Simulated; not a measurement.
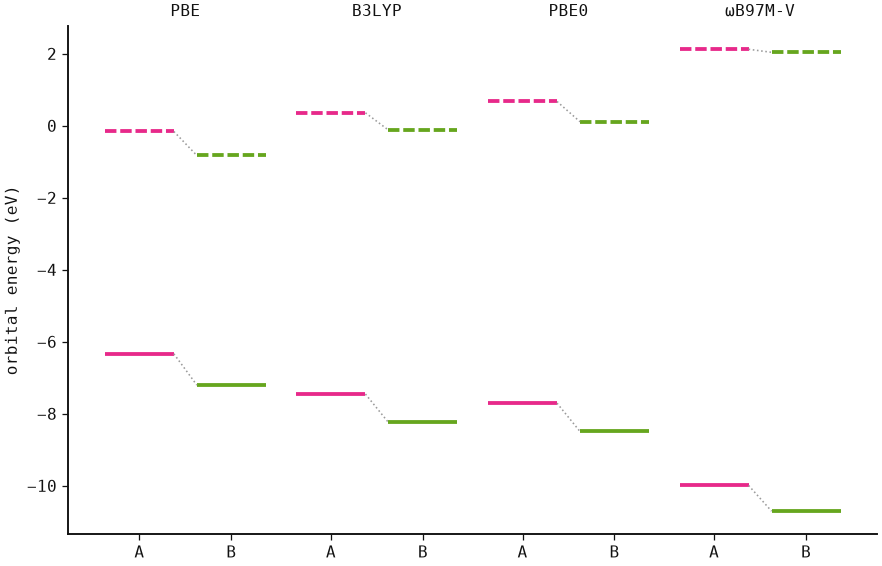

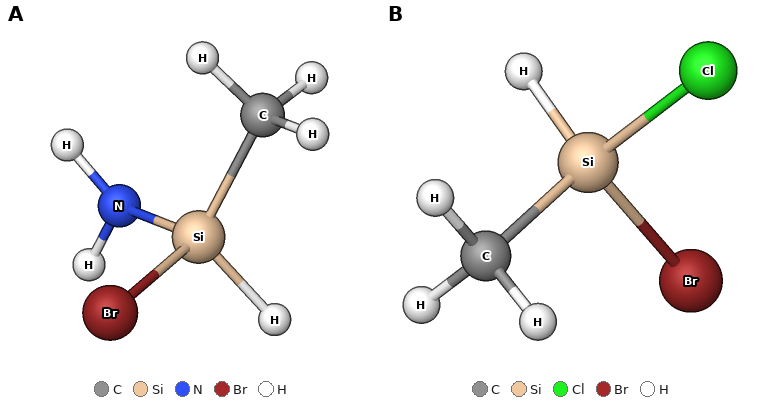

One change: A, CH₆BrNSi (SMILES C[Si@H](N)Br), becomes B, CH₄BrClSi (SMILES C[Si@@H](Cl)Br). NH₂ on Si is replaced by Cl. HOMO (solid) and LUMO (dashed) computed in def2-TZVPP at PBE0-D4/def2-TZVP geometries, both minima by their frequencies, gas phase. Empty levels above zero depend strongly on the basis.

> What does the change do to HOMO and LUMO?

PBE: the HOMO falls by 0.87 eV, the LUMO falls by 0.67 eV, and the separation goes from 6.18 to 6.38 eV. B3LYP: the HOMO falls by 0.79 eV, the LUMO falls by 0.48 eV, and the separation goes from 7.81 to 8.12 eV. PBE0: the HOMO falls by 0.79 eV, the LUMO falls by 0.56 eV, and the separation goes from 8.38 to 8.60 eV. ωB97M-V: the HOMO falls by 0.71 eV, the LUMO falls by 0.08 eV, and the separation goes from 12.12 to 12.74 eV.

> Do the functionals agree on the effect?

They agree on the direction for both levels; the HOMO shift lies between −0.87 and −0.71 eV and the LUMO shift between −0.67 and −0.08 eV, while the separations themselves differ by up to 6.4 eV between functionals.
